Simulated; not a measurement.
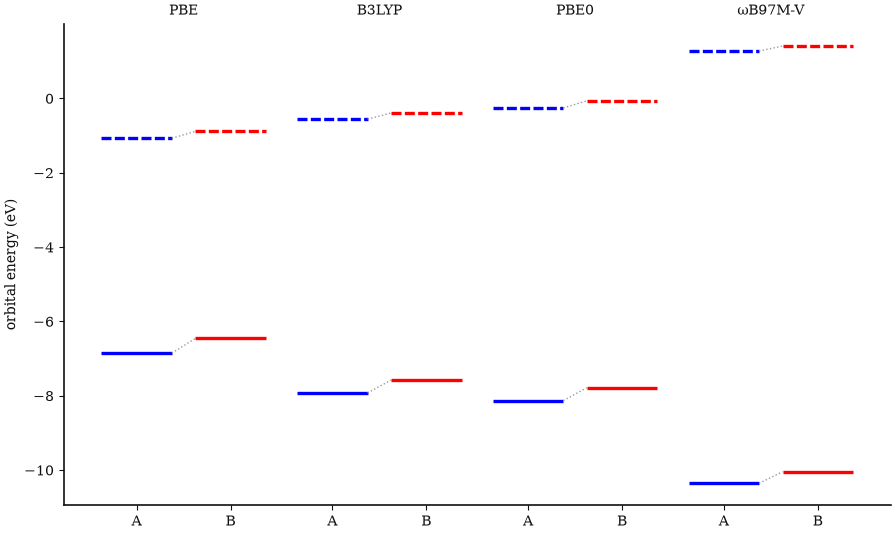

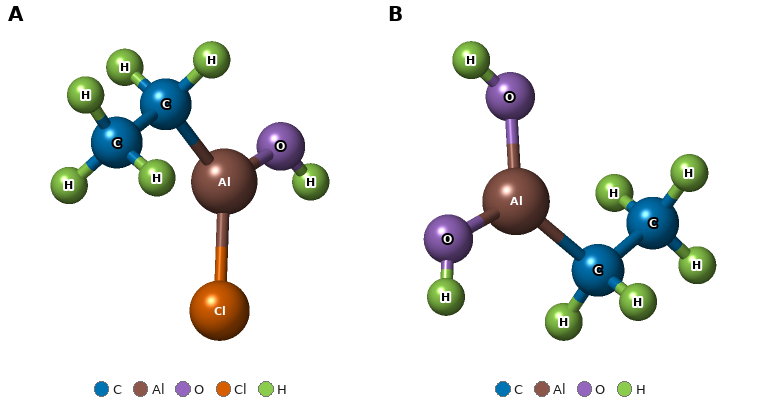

One change: A, C₂H₆AlClO (SMILES C[CH2][Al]([OH])[Cl]), becomes B, C₂H₇AlO₂ (SMILES C[CH2][Al]([OH])[OH]). Cl on Al is replaced by OH. HOMO (solid) and LUMO (dashed) computed in def2-TZVPP at PBE0-D4/def2-TZVP geometries, both minima by their frequencies, gas phase. Empty levels above zero depend strongly on the basis.

What does the change do to HOMO and LUMO?

Answer. PBE: the HOMO rises by 0.40 eV, the LUMO rises by 0.19 eV, and the separation goes from 5.78 to 5.57 eV. B3LYP: the HOMO rises by 0.34 eV, the LUMO rises by 0.17 eV, and the separation goes from 7.37 to 7.19 eV. PBE0: the HOMO rises by 0.35 eV, the LUMO rises by 0.19 eV, and the separation goes from 7.88 to 7.72 eV. ωB97M-V: the HOMO rises by 0.31 eV, the LUMO rises by 0.13 eV, and the separation goes from 11.63 to 11.45 eV.

Do the functionals agree on the effect?

Answer. They agree on the direction for both levels; the HOMO shift lies between 0.31 and 0.40 eV and the LUMO shift between 0.13 and 0.19 eV, while the separations themselves differ by up to 5.9 eV between functionals.

Note: one conformer of each flexible molecule.
